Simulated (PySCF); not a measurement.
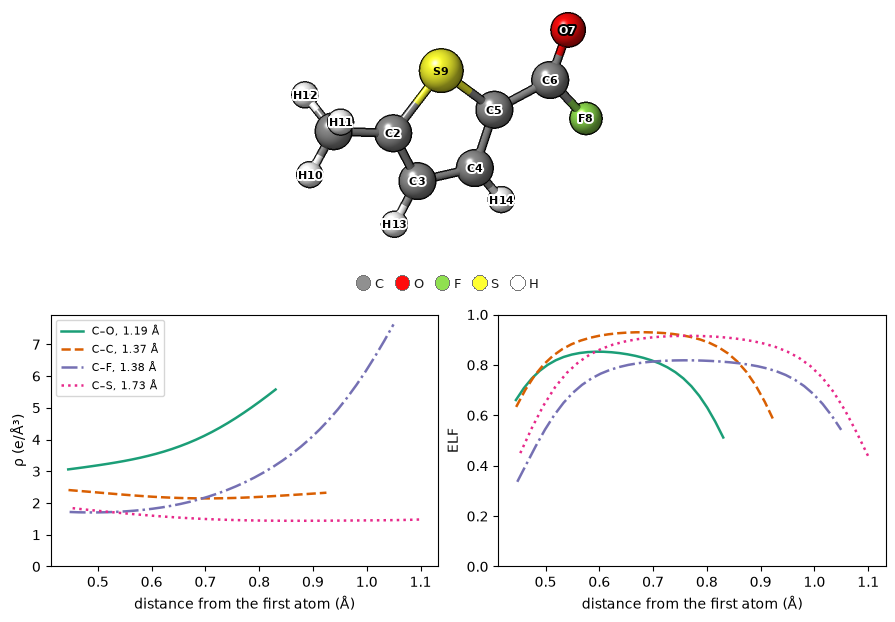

C6H5FOS (SMILES Cc1ccc(C(=O)F)s1). Electron density and ELF along straight lines between neighbouring atoms. The curves leave out the atomic cores. The structure is drawn too.

Geometry: GFN2-xTB.

Method: PBE0/pcSseg-1, SCF density, gas phase, non-relativistic in PySCF.

```xyz
14

C    -2.5350    0.1172    0.2111
C    -1.0622    0.0219    0.0492
C    -0.3691   -0.6527   -0.9216
C     1.0191   -0.5417   -0.7892
C     1.3861    0.2255    0.2930
C     2.7036    0.5647    0.7508
O     3.0468    1.2219    1.6770
F     3.6618    0.0029   -0.0626
S    -0.0009    0.8150    1.1552
H    -3.0368   -0.4422   -0.5745
H    -2.8398   -0.2817    1.1779
H    -2.8581    1.1566    0.1655
H    -0.8511   -1.2100   -1.7048
H     1.7348   -0.9979   -1.4492
```

**Compare the contacts.**

C–O (1.19 Å): the density is about 3.5 e/Å³ at the midpoint; the ELF peaks at about 0.85 between the atoms (a short, multiple covalent bond).
C–C (1.37 Å): ρ is about 2.1 e/Å³ halfway; the ELF peaks at about 0.95 between the atoms (a covalent bond).
C–F (1.38 Å): ρ at the midpoint is about 2.1 e/Å³, with its minimum of 1.7 e/Å³ about 0.5 Å from C; the ELF peaks at about 0.80 between the atoms (a polar covalent bond).
C–S (1.73 Å): ρ is about 1.4 e/Å³ halfway; the ELF peaks at about 0.90 between the atoms (a covalent bond).

The PBE0/pcSseg-1 NMR shielding run behind this (14 atoms in its input) took 33 s of wall time on one thread of Arm Neoverse V1, with a peak memory of 0.76 GiB. The host was shared with other jobs.
